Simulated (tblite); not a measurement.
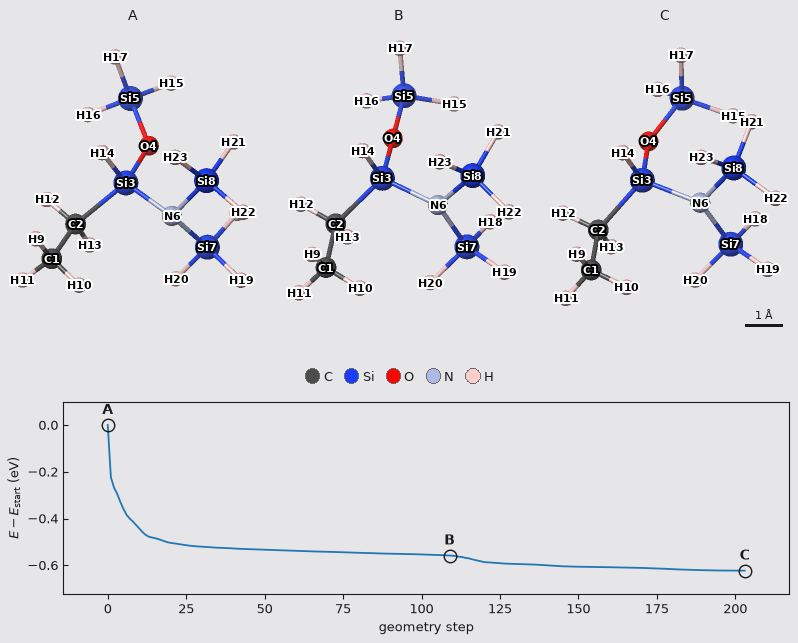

Frames of a relaxation of C$_{2}$H$_{15}$NOSi$_{4}$, marked on the history of the run. A ball-and-stick model, seen at a tilt.

Theory: tblite 0.8.0, GFN2-xTB geometry optimisation, gas phase. 

Question: What happens along the run?

Answer: The energy falls by 0.623 eV in 203 geometry steps. The atom that moves furthest after the best rigid fit is H15 (1.48 Å). Largest moves by element: H 1.48 Å, O 0.89 Å, Si 0.56 Å, N 0.47 Å, C 0.39 Å. Some distances before and after: N6–Si7 1.681 → 1.744 Å, Si3–N6 1.697 → 1.744 Å, O4–Si5 1.663 → 1.620 Å, Si8–H22 1.490 → 1.462 Å. Bond angles that change, for instance: Si7–N6–Si8 110.9° → 119.8°, Si3–O4–Si5 138.2° → 146.3°, C2–Si3–H14 105.5° → 111.9°. Among other motions, groups turn about Si3–O4 by about 135°, O4–Si5 by about 130°. From step 0 to 109: H15 moves most (0.77 Å), energy −0.558 eV. From step 109 to 203: H15 moves most (0.75 Å), energy −0.065 eV.

```json
{"step": "0", "E − E(0), eV": "0.0000"}
{"step": "1", "E − E(0), eV": "-0.2237"}
{"step": "2", "E − E(0), eV": "-0.2678"}
{"step": "3", "E − E(0), eV": "-0.2938"}
{"step": "4", "E − E(0), eV": "-0.3288"}
{"step": "5", "E − E(0), eV": "-0.3591"}
{"step": "6", "E − E(0), eV": "-0.3843"}
{"step": "7", "E − E(0), eV": "-0.4003"}
{"step": "8", "E − E(0), eV": "-0.4126"}
{"step": "9", "E − E(0), eV": "-0.4272"}
{"step": "10", "E − E(0), eV": "-0.4422"}
{"step": "20", "E − E(0), eV": "-0.5041"}
{"step": "30", "E − E(0), eV": "-0.5207"}
{"step": "40", "E − E(0), eV": "-0.5283"}
{"step": "51", "E − E(0), eV": "-0.5341"}
{"step": "61", "E − E(0), eV": "-0.5391"}
{"step": "71", "E − E(0), eV": "-0.5427"}
{"step": "81", "E − E(0), eV": "-0.5470"}
{"step": "91", "E − E(0), eV": "-0.5507"}
{"step": "101", "E − E(0), eV": "-0.5544"}
{"step": "112", "E − E(0), eV": "-0.5637"}
{"step": "122", "E − E(0), eV": "-0.5884"}
{"step": "132", "E − E(0), eV": "-0.5952"}
{"step": "142", "E − E(0), eV": "-0.6022"}
{"step": "152", "E − E(0), eV": "-0.6069"}
{"step": "162", "E − E(0), eV": "-0.6090"}
{"step": "173", "E − E(0), eV": "-0.6127"}
{"step": "183", "E − E(0), eV": "-0.6184"}
{"step": "193", "E − E(0), eV": "-0.6221"}
{"step": "203", "E − E(0), eV": "-0.6232"}
```

The GFN2-xTB geometry optimisation behind this (23 atoms in its input) took 2.6 s of wall time on one thread of Arm Neoverse V1, with a peak memory of 0.18 GiB. The host was shared with other jobs.
